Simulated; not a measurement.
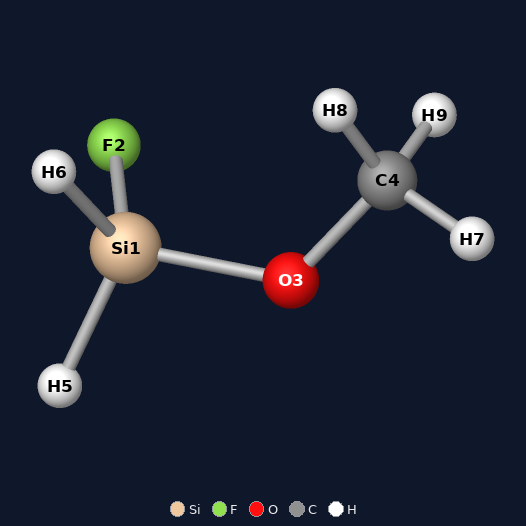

Harmonic vibrations computed with RKS PBE0-D4/def2-TZVP at a stationary point of the same level.

Question: Is this a minimum or a saddle point?

Answer: A minimum: no imaginary frequency, and the lowest mode lies at 83 cm⁻¹.

Question: List the wavenumbers.

Answer: 21 modes: 83, 96, 207, 338, 699, 755, 782, 876, 952, 961, 1158, 1184, 1224, 1483, 1492, 1502, 2234, 2286, 3024, 3096, 3130 cm⁻¹.

Timing: the PBE0-D4/def2-TZVP vibrational analysis behind this (9 atoms in its input) took 63 s of wall time on 4 threads of Arm Neoverse V1. The host was shared with other jobs. The program was a development build.
